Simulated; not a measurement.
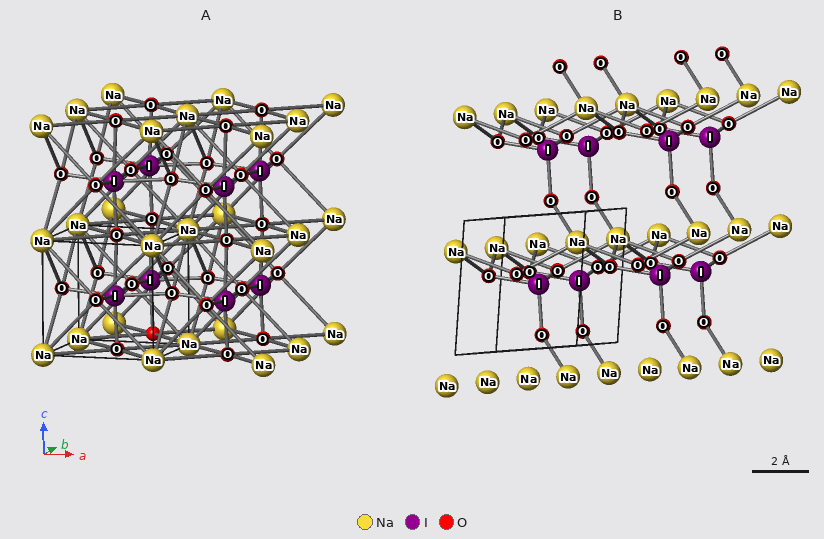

Two geometries of solid NaIO3 (built on the cubic perovskite type) (coarse preliminary run), drawn at one scale. One is the start of a relaxation, the other its converged end. A ball-and-stick model of the cell of the calculation, repeated 2 × 2 × 2 with one cell outlined, seen slightly off an axis.

Computed with DFT PBE, scalar-relativistic, plane waves, PAW. Set-up: plane-wave cutoff 420 eV; k-point mesh 6 × 6 × 6; occupations gaussian; smearing width 0.1 eV; no spin polarisation; cell and atoms relaxed; force threshold 0.015 eV/Å; at most 120 steps.

> Which one is relaxed?

Structure B is the relaxed one. The Na atom moves most relative to the cell: 1.35 Å along [−1 1 −3]. Largest moves by element: Na 1.35 Å, O 0.71 Å, I 0.13 Å. Cell: a 4.128 → 4.553 Å (+10.3 %), b 4.196 → 4.560 Å (+8.7 %), c 4.141 → 5.006 Å (+20.9 %), α 91.3° → 102.5°, β 90.1° → 77.7°, γ 89.9° → 88.4°. Volume +37.8 %. Some distances before and after: Na–O 2.926 → 5.330 Å, Na–O 2.982 → 4.842 Å, Na–O 2.915 → 4.246 Å, Na–O 2.971 → 4.258 Å. Bonds break, among them: I–O (2.14 → 2.81 Å), I–O (2.20 → 3.31 Å). Among the angles between lasting bonds that change: Na–O–I 90.4° → 130.2°, O–Na–O 119.9° → 145.0°, O–Na–O 60.4° → 83.4°. The space group stays P1 (No. 1). After 24 accepted moves (32 points after the start) the energy has fallen by 1.003 eV per cell of the calculation. Largest force component: 1.1 eV/Å at the start, 0.0024 eV/Å at the end. The pressure goes from 1.81 to 0.03 GPa. The line search rejected the trial steps at points 3, 8, 11 of the run. At 5 points the geometry stayed and the basis and grid were re-selected for the new cell (energy shift of 0.126 eV per cell of the calculation at most each time).

Run time: a run of the PBE cell relaxation behind this (5 atoms in its input) took 13 min of wall time on one thread of Intel Xeon Platinum 8259CL (Skylake/Cascade Lake), with a peak memory of 0.58 GiB. Launch command: `dft run input.yaml --threads 1 --pin off --max-ram 2560MiB --backend cpu --events-out ev --progress --plain --runs-dir out`. The host was shared with other jobs. The program was a development build.
